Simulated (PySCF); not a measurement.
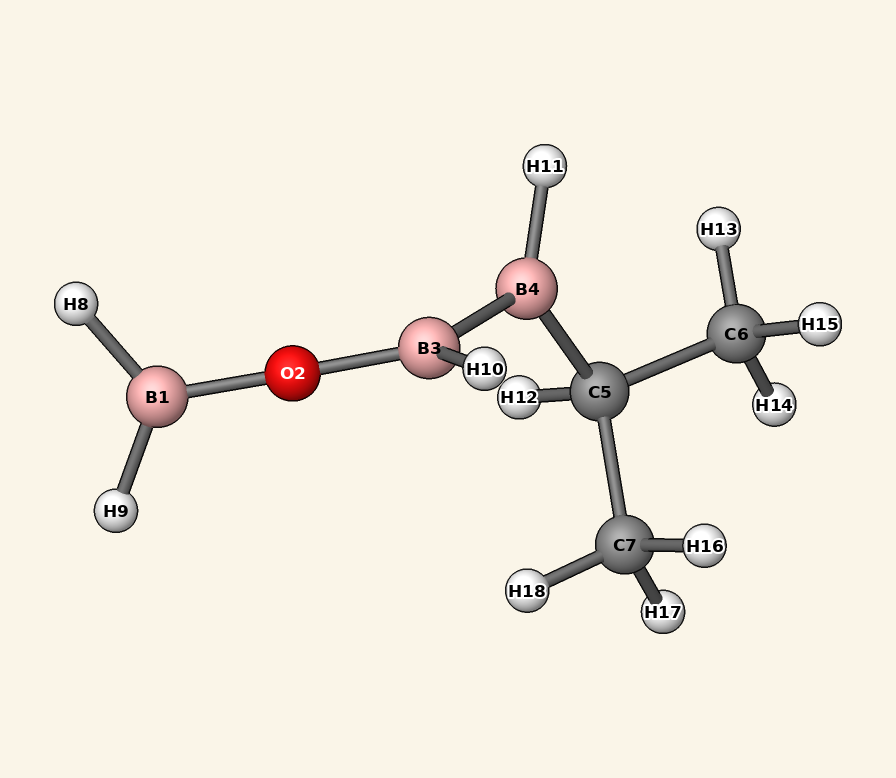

The questions are on Mulliken charges. The computed structure is the end point of a GFN2-xTB optimisation. No frequency run is at hand to confirm it as a minimum. Properties computed with PBE0/pcSseg-1, gas phase (PySCF 2.14.0).

Which atom carries the highest charge (most positive or least negative)?

B3 (0.25 e).

And the lowest?

C5 (−0.57 e).

List the Mulliken charges.

| atom | value (e) |
| --- | --- |
| B1 | 0.22 |
| O2 | −0.33 |
| B3 | 0.25 |
| B4 | 0.15 |
| C5 | −0.57 |
| C6 | −0.23 |
| C7 | −0.23 |
| H8 | −0.05 |
| H9 | −0.05 |
| H10 | 0.00 |
| H11 | 0.03 |
| H12 | 0.14 |
| H13 | 0.12 |
| H14 | 0.11 |
| H15 | 0.11 |
| H16 | 0.11 |
| H17 | 0.11 |
| H18 | 0.12 |

Mulliken values depend strongly on the basis set and can even reverse the polarity of a bond. The geometry is semi-empirical. Around B such bond lengths and angles can be off by a tenth of an ångström or more and by several degrees, and values that hang on the shape move with them.

Time and hardware: the PBE0/pcSseg-1 NMR shielding run behind this (18 atoms in its input) took 56 s of wall time on one thread of Arm Neoverse N1, with a peak memory of 0.78 GiB. The host was shared with other jobs.
